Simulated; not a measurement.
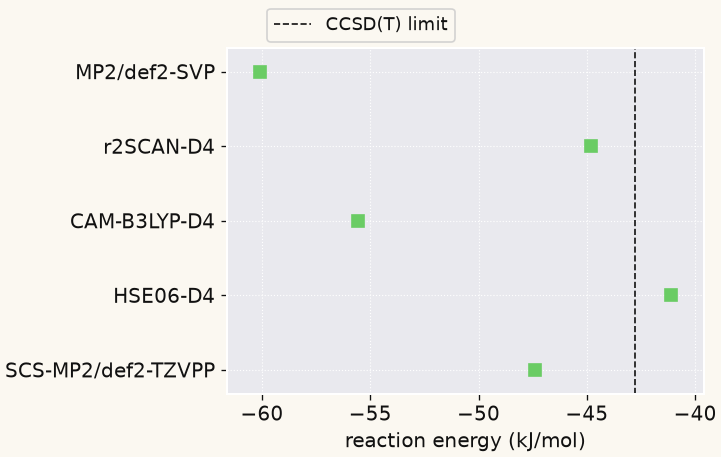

Electronic reaction energy of CH₆B₂S (BCBS) + H₂O (O) → CH₆B₂O (BCBO) + H₂S (S) (SMILES in brackets) at several levels (functionals in def2-TZVPP unless a basis is named), isolated molecules at PBE0-D4 triple-zeta geometries, minima by their frequencies, no zero-point or thermal terms. The line is frozen-core CCSD(T) at the basis limit (MP2 extrapolated from triple and quadruple zeta, plus CCSD(T) less MP2 in a smaller set). The distance of MP2/def2-SVP and SCS-MP2/def2-TZVPP to the limit includes basis error.

**Which level comes closest to the line (CCSD(T) limit), and which misses most?**

Closest HSE06-D4 (−41.1 kJ/mol), against −42.8 kJ/mol; farthest MP2/def2-SVP (−60.1 kJ/mol).

**Give the values.**

```
             level  kJ/mol  less CCSD(T) limit
      MP2/def2-SVP   −60.1               −17.3
         r2SCAN-D4   −44.8                −2.0
      CAM-B3LYP-D4   −55.6               −12.8
          HSE06-D4   −41.1                 1.7
SCS-MP2/def2-TZVPP   −47.4                −4.6
     CCSD(T) limit   −42.8                 0.0
```

Known limits of this run: one conformer of each flexible molecule.
